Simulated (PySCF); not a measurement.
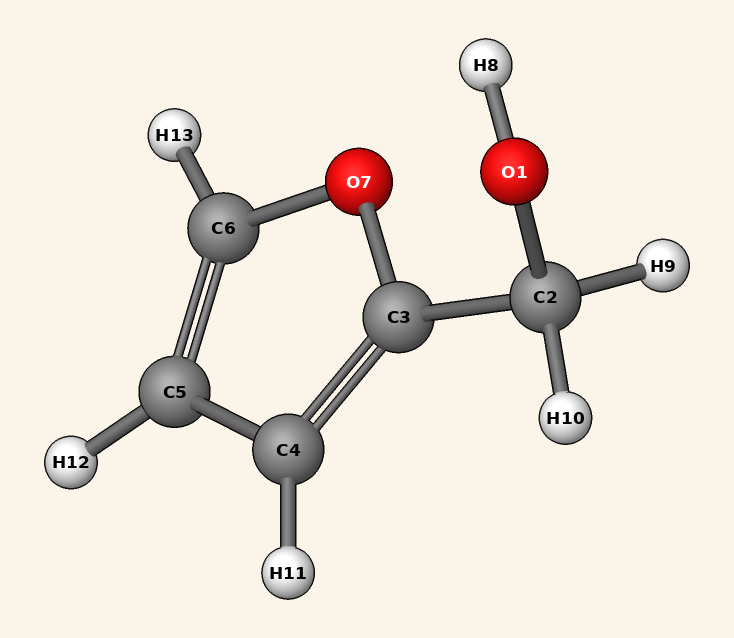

The questions are on ESP-fitted charges. Computed geometry: GFN2-xTB optimisation. No frequency run is at hand to confirm it as a minimum. Properties computed with PBE0/pcSseg-1, gas phase (PySCF 2.14.0).

Q: Which atom carries the highest charge (most positive or least negative)?

A: H8 (0.39 e).

Q: And the lowest?

A: O1 (−0.55 e).

List the ESP-fitted charges.

```
atom  value (e)
  O1      −0.55
  C2      −0.03
  C3       0.12
  C4      −0.26
  C5      −0.19
  C6      −0.14
  O7      −0.11
  H8       0.39
  H9       0.07
 H10       0.15
 H11       0.18
 H12       0.17
 H13       0.18
```

The PBE0/pcSseg-1 NMR shielding run behind this (13 atoms in its input) needed 11 s of wall time on one thread (processor not recorded).
